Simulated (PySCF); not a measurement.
# Geometry relaxation of C3H6F3OSi (charge −1)

The run: geometry relaxation of C3H6F3OSi, charge −1. Method and program: PBE0-D3(BJ)/ma-def2-SVP geometry optimisation, gas phase (PySCF 2.14.0).

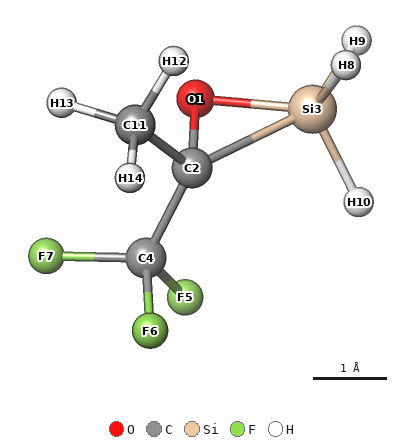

*The input geometry (ball-and-stick view, seen at a tilt; atoms are numbered from 1 in the order of the input).*

Bond lengths as drawn: C–C 1.47 to 1.52 Å, C–F 1.35 to 1.40 Å, C–H 1.09 to 1.10 Å, C–O 1.47 Å, C–Si 2.02 Å, H–Si 1.47 to 1.51 Å and O–Si 1.64 Å.

## Results in brief

| quantity | value |
| --- | --- |
| outcome | converged |
| total energy | −781.155653 hartree |
| point group | C1 |
| hardware | 1 CPU thread, shared host |
| wall time | 2.3 min |
| peak memory | 0.73 GiB |

## The input
```
{"job": {"xc": "PBE0", "basis": "ma-def2-SVP", "d3": "d3bj", "grid": 1, "kind": "geom"}, "charge": -1, "multiplicity": 1}
O      0.355693    -0.904009    -0.872239
C     -0.045810     0.463770    -0.516118
Si     1.604394    -0.518262     0.116073
C     -1.348370     0.399379     0.166298
F     -1.414270    -0.443860     1.213285
F     -1.723838     1.614600     0.672856
F     -2.475481     0.047987    -0.590359
H      2.533479     0.495143    -0.428658
H      2.465772    -1.763621     0.070297
H      1.313168    -0.415475     1.555796
C     -0.137689     1.325366    -1.761712
H      0.854130     1.398623    -2.205658
H     -0.818378     0.907197    -2.512438
H     -0.482505     2.325986    -1.496676
```

The first line tells a small driver script what to run in PySCF; the rest is the geometry in Å.

Command:
```bash
OMP_NUM_THREADS=1 python <driver script> task.json out
```

## Output
```
step   0  E = -781.14822273  max force = 0.023633
step   1  E = -781.15531577  max force = 0.008935
step   2  E = -781.15560114  max force = 0.003820
step   3  E = -781.15562211  max force = 0.001019
step   4  E = -781.15563333  max force = 0.000975
step   5  E = -781.15563930  max force = 0.000589
step   6  E = -781.15102846  max force = 0.019368
step   7  E = -781.15443298  max force = 0.010018
step   8  E = -781.15525653  max force = 0.005550
step   9  E = -781.15555705  max force = 0.003078
step  10  E = -781.15563430  max force = 0.001898
step  11  E = -781.15565289  max force = 0.000422
optimisation converged
```

## Trajectory as extended XYZ (Å, eV, eV/Å), 12 frames, from step=0 to step=11
```
14
Properties=species:S:1:pos:R:3:forces:R:3 step=0 energy=-21256.12583
O     0.3557   -0.9040   -0.8722   -1.2153  -0.4662  -1.0575
C    -0.0458    0.4638   -0.5161   -0.8824  -0.1840  -0.7829
Si    1.6044   -0.5183    0.1161    0.6872   0.3861   0.7042
C    -1.3484    0.3994    0.1663   -0.9372   0.4269   0.6190
F    -1.4143   -0.4439    1.2133    0.2539  -0.2362  -0.0766
F    -1.7238    1.6146    0.6729    0.2357   0.1021  -0.1714
F    -2.4755    0.0480   -0.5904    0.5007  -0.0705  -0.0902
H     2.5335    0.4951   -0.4287    0.5796   0.4047  -0.0195
H     2.4658   -1.7636    0.0703    0.2979  -0.4583  -0.0562
H     1.3132   -0.4155    1.5558    0.2194   0.0546   0.7091
C    -0.1377    1.3254   -1.7617    0.1700  -0.3053   0.7246
H     0.8541    1.3986   -2.2057    0.3935   0.1413  -0.2357
H    -0.8184    0.9072   -2.5124   -0.2373  -0.1774  -0.2635
H    -0.4825    2.3260   -1.4967   -0.0657   0.3822  -0.0033
14
Properties=species:S:1:pos:R:3:forces:R:3 step=1 energy=-21256.31884
O     0.2351   -0.9797   -0.9192   -0.0463  -0.0618  -0.0562
C    -0.1103    0.3946   -0.5715    0.1080   0.0258   0.2962
Si    1.5380   -0.5371    0.1003    0.0228   0.0368  -0.0358
C    -1.3781    0.4517    0.1978    0.4594  -0.0858  -0.2065
F    -1.4006   -0.3889    1.2507   -0.1356   0.1118   0.0310
F    -1.6162    1.7028    0.6732   -0.0998  -0.0875   0.0718
F    -2.5069    0.1357   -0.5186   -0.2243   0.0035   0.0141
H     2.5702    0.4699   -0.3837   -0.0002  -0.0460  -0.0147
H     2.3835   -1.8484   -0.0025   -0.1016   0.1348   0.0142
H     1.4027   -0.4234    1.6022    0.0244  -0.0347  -0.0026
C    -0.1128    1.3040   -1.7665   -0.0458   0.0137  -0.1448
H     0.9043    1.3759   -2.1892   -0.0223   0.0042   0.0000
H    -0.7836    0.9337   -2.5726    0.0357   0.0183   0.0291
H    -0.4346    2.3239   -1.4967    0.0257  -0.0330   0.0043
14
Properties=species:S:1:pos:R:3:forces:R:3 step=2 energy=-21256.32660
O     0.2291   -0.9820   -0.9055    0.0196   0.0101  -0.0177
C    -0.1062    0.3959   -0.5543    0.0706  -0.0065  -0.0127
Si    1.5328   -0.5326    0.1139    0.0025  -0.0261   0.0295
C    -1.3909    0.4507    0.1742   -0.1964   0.0001   0.0004
F    -1.4631   -0.3837    1.2282    0.0313  -0.0065   0.0004
F    -1.6582    1.6962    0.6488    0.0327   0.0144   0.0005
F    -2.5143    0.1386   -0.5747    0.0990   0.0097   0.0295
H     2.5729    0.4624   -0.3788   -0.0239  -0.0140   0.0026
H     2.3655   -1.8395    0.0120   -0.0095   0.0236   0.0057
H     1.4074   -0.4264    1.6193    0.0092  -0.0008  -0.0229
C    -0.0833    1.3049   -1.7548   -0.0450   0.0082  -0.0415
H     0.9382    1.3657   -2.1673   -0.0095  -0.0108   0.0194
H    -0.7487    0.9388   -2.5645    0.0099   0.0106   0.0080
H    -0.3954    2.3282   -1.4890    0.0095  -0.0119  -0.0013
14
Properties=species:S:1:pos:R:3:forces:R:3 step=3 energy=-21256.32717
O     0.2239   -0.9839   -0.9139   -0.0172  -0.0113   0.0083
C    -0.1021    0.3953   -0.5595   -0.0364  -0.0074  -0.0137
Si    1.5316   -0.5359    0.1021    0.0243   0.0019   0.0009
C    -1.3764    0.4598    0.1934    0.0115   0.0457   0.0524
F    -1.4330   -0.3725    1.2506    0.0143  -0.0184  -0.0134
F    -1.6160    1.7092    0.6761    0.0059   0.0076  -0.0144
F    -2.5107    0.1620   -0.5308   -0.0249  -0.0193  -0.0341
H     2.5715    0.4518   -0.4013    0.0055  -0.0002   0.0019
H     2.3589   -1.8434    0.0033    0.0048  -0.0164  -0.0020
H     1.4158   -0.4268    1.6071    0.0055   0.0104  -0.0036
C    -0.1022    1.2971   -1.7665    0.0218   0.0138   0.0227
H     0.9140    1.3558   -2.1914   -0.0050  -0.0047  -0.0032
H    -0.7775    0.9257   -2.5643   -0.0093  -0.0069   0.0010
H    -0.4101    2.3214   -1.5015   -0.0007   0.0053  -0.0028
14
Properties=species:S:1:pos:R:3:forces:R:3 step=4 energy=-21256.32748
O     0.2204   -0.9844   -0.9070   -0.0117   0.0022   0.0079
C    -0.1030    0.3970   -0.5568   -0.0168   0.0043  -0.0001
Si    1.5332   -0.5382    0.1029   -0.0027   0.0134  -0.0032
C    -1.3787    0.4647    0.1938    0.0501  -0.0170  -0.0113
F    -1.4321   -0.3618    1.2558   -0.0101   0.0055   0.0063
F    -1.6244    1.7163    0.6645   -0.0096  -0.0030   0.0006
F    -2.5093    0.1531   -0.5326   -0.0178   0.0060  -0.0001
H     2.5739    0.4458   -0.4049    0.0064  -0.0005  -0.0068
H     2.3554   -1.8493    0.0054    0.0027  -0.0093  -0.0002
H     1.4239   -0.4198    1.6073    0.0024   0.0009   0.0030
C    -0.1013    1.2960   -1.7660    0.0103  -0.0022   0.0135
H     0.9137    1.3472   -2.1940    0.0019  -0.0018  -0.0065
H    -0.7814    0.9262   -2.5606   -0.0054  -0.0024  -0.0022
H    -0.4025    2.3228   -1.5029    0.0003   0.0038  -0.0007
14
Properties=species:S:1:pos:R:3:forces:R:3 step=5 energy=-21256.32764
O     0.2034   -0.9919   -0.8975   -0.0039   0.0027   0.0090
C    -0.1054    0.3949   -0.5575    0.0130   0.0078   0.0180
Si    1.5292   -0.5469    0.0972   -0.0103  -0.0011  -0.0127
C    -1.3718    0.4832    0.2052    0.0182  -0.0035  -0.0303
F    -1.4256   -0.3372    1.2714   -0.0188   0.0087   0.0063
F    -1.5957    1.7411    0.6707   -0.0070  -0.0097   0.0098
F    -2.5156    0.1849   -0.5088    0.0149   0.0010   0.0189
H     2.5741    0.4239   -0.4272    0.0023  -0.0013  -0.0101
H     2.3400   -1.8667    0.0039   -0.0058   0.0041   0.0013
H     1.4352   -0.4134    1.6013   -0.0011  -0.0020   0.0040
C    -0.1034    1.2858   -1.7720   -0.0068  -0.0080  -0.0092
H     0.9083    1.3226   -2.2091    0.0038  -0.0010  -0.0066
H    -0.7945    0.9182   -2.5585    0.0002   0.0033   0.0014
H    -0.3911    2.3177   -1.5136    0.0013  -0.0011   0.0001
14
Properties=species:S:1:pos:R:3:forces:R:3 step=6 energy=-21256.20217
O    -0.4696   -1.0493   -0.3039    0.3145  -0.0323  -0.0960
C    -0.2146    0.3606   -0.5081    0.9959  -0.0994   0.1557
Si    1.2534   -0.8964   -0.0387   -0.4132  -0.4535   0.0037
C    -0.8326    1.2482    0.4671   -0.6149   0.6215  -0.3798
F    -0.8334    0.7721    1.7126   -0.1372   0.2515   0.0815
F    -0.2230    2.4703    0.4600   -0.0503  -0.1347   0.3577
F    -2.1880    1.6164    0.2072    0.5895  -0.4197   0.3568
H     2.2271   -0.6175   -1.1762   -0.1344  -0.0278  -0.0542
H     1.5581   -2.4386    0.1836   -0.0801   0.4716  -0.0451
H     1.8891   -0.3160    1.2036   -0.0881  -0.0223   0.1155
C    -0.3421    0.8517   -1.9098   -0.7629  -0.0593  -0.5092
H     0.3276    0.2944   -2.5807    0.0896  -0.0191  -0.0496
H    -1.3864    0.7074   -2.2906    0.2925   0.0877  -0.0047
H    -0.0981    1.9264   -1.9959   -0.0008  -0.1644   0.0679
14
Properties=species:S:1:pos:R:3:forces:R:3 step=7 energy=-21256.29482
O    -0.1553   -1.0828   -0.6368    0.1592   0.0379  -0.0199
C    -0.1537    0.3689   -0.5463    0.5151   0.0288   0.1863
Si    1.4163   -0.7308    0.0012   -0.1724  -0.2505  -0.0816
C    -1.1539    0.8851    0.3967   -0.4025   0.2477  -0.2338
F    -1.1934    0.2288    1.5643   -0.1159   0.0821   0.0351
F    -0.9440    2.2038    0.6684   -0.0253  -0.1316   0.1425
F    -2.4821    0.8767   -0.0603    0.3894  -0.1466   0.2327
H     2.4871   -0.0879   -0.8678   -0.0614  -0.0174  -0.0426
H     1.9674   -2.2005    0.0368   -0.0872   0.2429   0.0079
H     1.6801   -0.3195    1.4323   -0.0501  -0.0283   0.0454
C    -0.1912    1.0616   -1.8745   -0.3470  -0.0649  -0.3151
H     0.6913    0.7886   -2.4739    0.0495   0.0066  -0.0140
H    -1.0943    0.7708   -2.4609    0.1346   0.0792   0.0340
H    -0.1966    2.1597   -1.7621    0.0139  -0.0860   0.0232
14
Properties=species:S:1:pos:R:3:forces:R:3 step=8 energy=-21256.31723
O     0.0047   -1.0557   -0.7652    0.0983   0.0356   0.0042
C    -0.1291    0.3802   -0.5535    0.2854   0.0316   0.1329
Si    1.4755   -0.6476    0.0376   -0.0816  -0.1426  -0.0662
C    -1.2685    0.7035    0.3238   -0.2434   0.1173  -0.1529
F    -1.3164   -0.0272    1.4497   -0.0700   0.0417   0.0118
F    -1.2602    2.0134    0.6942    0.0017  -0.0988   0.0933
F    -2.5300    0.5436   -0.2470    0.1980  -0.0625   0.1451
H     2.5501    0.1503   -0.6846   -0.0312  -0.0109  -0.0314
H     2.1441   -2.0589    0.0065   -0.0624   0.1357   0.0099
H     1.5737   -0.3499    1.5175   -0.0235  -0.0190   0.0187
C    -0.1421    1.1643   -1.8345   -0.1825  -0.0421  -0.1958
H     0.8106    1.0299   -2.3717    0.0281   0.0076  -0.0063
H    -0.9578    0.8297   -2.5137    0.0697   0.0538   0.0272
H    -0.2722    2.2437   -1.6478    0.0133  -0.0474   0.0095
14
Properties=species:S:1:pos:R:3:forces:R:3 step=9 energy=-21256.32540
O     0.0929   -1.0307   -0.8267    0.0571   0.0231   0.0117
C    -0.1175    0.3875   -0.5548    0.1583   0.0219   0.0875
Si    1.5027   -0.6019    0.0618   -0.0451  -0.0839  -0.0422
C    -1.3202    0.6039    0.2745   -0.1450   0.0600  -0.0965
F    -1.3710   -0.1654    1.3762   -0.0432   0.0273   0.0090
F    -1.4214    1.8959    0.6891    0.0146  -0.0606   0.0496
F    -2.5322    0.3720   -0.3609    0.1271  -0.0336   0.0825
H     2.5685    0.2747   -0.5765   -0.0197  -0.0057  -0.0207
H     2.2345   -1.9755    0.0002   -0.0431   0.0789   0.0078
H     1.5150   -0.3737    1.5574   -0.0137  -0.0118   0.0093
C    -0.1217    1.2199   -1.8074   -0.1038  -0.0264  -0.1203
H     0.8608    1.1609   -2.3038    0.0132   0.0046  -0.0027
H    -0.8849    0.8683   -2.5350    0.0357   0.0339   0.0193
H    -0.3206    2.2816   -1.5860    0.0075  -0.0275   0.0058
14
Properties=species:S:1:pos:R:3:forces:R:3 step=10 energy=-21256.32751
O     0.1237   -1.0184   -0.8416    0.0392   0.0073   0.0034
C    -0.1119    0.3933   -0.5526    0.0919   0.0076   0.0479
Si    1.5139   -0.5848    0.0707   -0.0377  -0.0476  -0.0274
C    -1.3358    0.5708    0.2577   -0.0976   0.0262  -0.0430
F    -1.3877   -0.2117    1.3512   -0.0154   0.0123   0.0021
F    -1.4773    1.8528    0.6882    0.0125  -0.0104   0.0217
F    -2.5270    0.3129   -0.4005    0.0917  -0.0146   0.0476
H     2.5740    0.3118   -0.5488   -0.0162  -0.0030  -0.0095
H     2.2623   -1.9458    0.0042   -0.0234   0.0426   0.0053
H     1.5032   -0.3747    1.5693   -0.0087  -0.0074   0.0021
C    -0.1185    1.2372   -1.7991   -0.0608  -0.0164  -0.0649
H     0.8699    1.1979   -2.2861    0.0038   0.0018   0.0022
H    -0.8689    0.8824   -2.5369    0.0180   0.0180   0.0092
H    -0.3342    2.2936   -1.5687    0.0027  -0.0167   0.0033
14
Properties=species:S:1:pos:R:3:forces:R:3 step=11 energy=-21256.32801
O     0.1774   -0.9991   -0.8770   -0.0217  -0.0130  -0.0019
C    -0.1023    0.3979   -0.5533   -0.0176   0.0079  -0.0019
Si    1.5270   -0.5580    0.0851    0.0183   0.0028  -0.0007
C    -1.3548    0.5137    0.2290    0.0137   0.0091  -0.0154
F    -1.4061   -0.2921    1.3063    0.0026   0.0046   0.0056
F    -1.5542    1.7799    0.6832   -0.0018  -0.0032   0.0011
F    -2.5106    0.2229   -0.4659   -0.0160   0.0001   0.0094
H     2.5770    0.3790   -0.4882    0.0062   0.0020   0.0028
H     2.3096   -1.8946    0.0083    0.0049  -0.0095  -0.0014
H     1.4685   -0.3899    1.5882    0.0013   0.0036   0.0002
C    -0.1163    1.2679   -1.7835    0.0146  -0.0037   0.0068
H     0.8828    1.2734   -2.2500    0.0005  -0.0004  -0.0029
H    -0.8385    0.9045   -2.5433   -0.0034  -0.0044  -0.0011
H    -0.3722    2.3103   -1.5343   -0.0015   0.0041  -0.0006
```

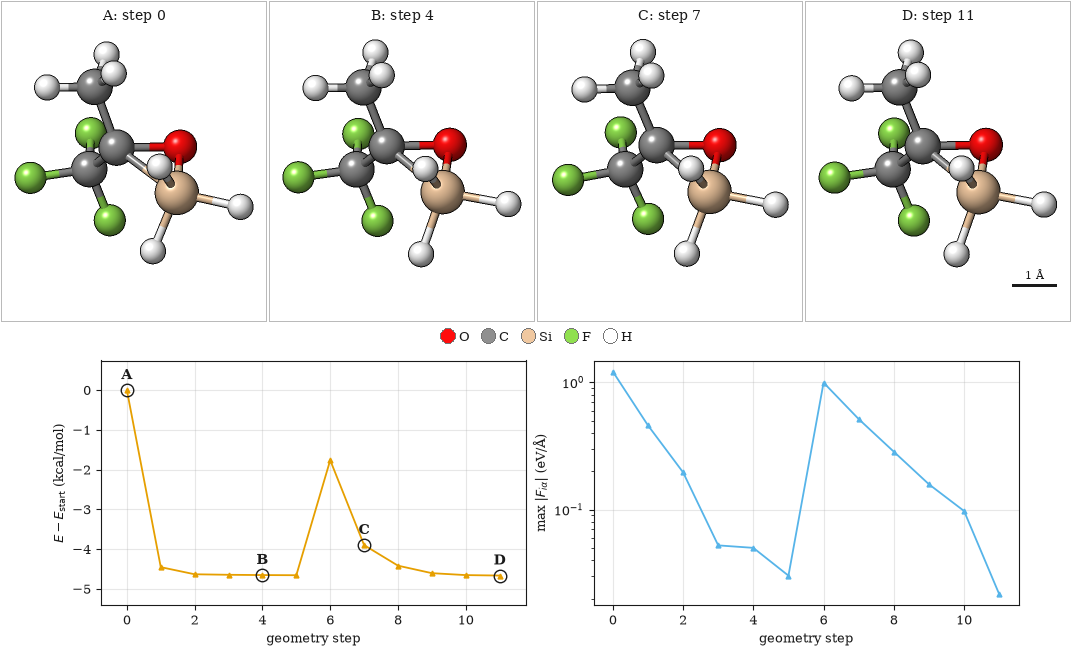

*Frames of the relaxation (ball-and-stick view, seen at a tilt) above the curves, on which the letters mark them (steps are counted from 0).*

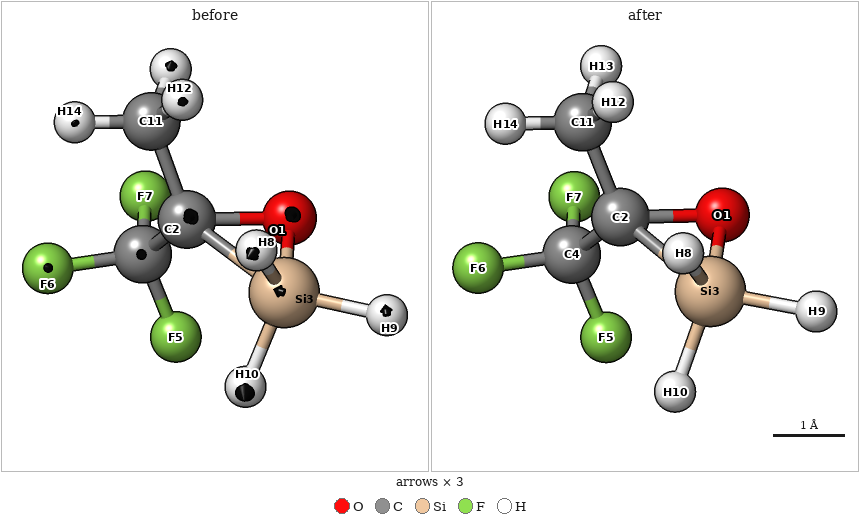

*Before (left) and after (right) the relaxation, at one scale (ball-and-stick view, seen at a tilt). The black arrows give the displacements, magnified 3 times.*

After 11 geometry steps the energy has fallen by 4.66 kcal/mol. Largest force component: 1.2 eV/Å at the start, 0.022 eV/Å at the end. The largest move after the best rigid fit is that of H10, 0.14 Å. Largest moves by element: H 0.14 Å, O 0.11 Å, C 0.10 Å, Si 0.06 Å, F 0.03 Å. Among the contacts that change: O1–Si3 1.639 → 1.715 Å, Si3–H10 1.472 → 1.514 Å, Si3–H8 1.479 → 1.520 Å, Si3–H9 1.515 → 1.551 Å. Among the angles that change: C2–Si3–H10 96.3° → 103.5°, O1–Si3–H10 117.1° → 123.7°, H8–Si3–H10 115.9° → 109.4°. (Atoms are counted from 1 in the order of the input.)

Hardware used: one thread of Arm Neoverse V2. The machine was shared with other jobs.
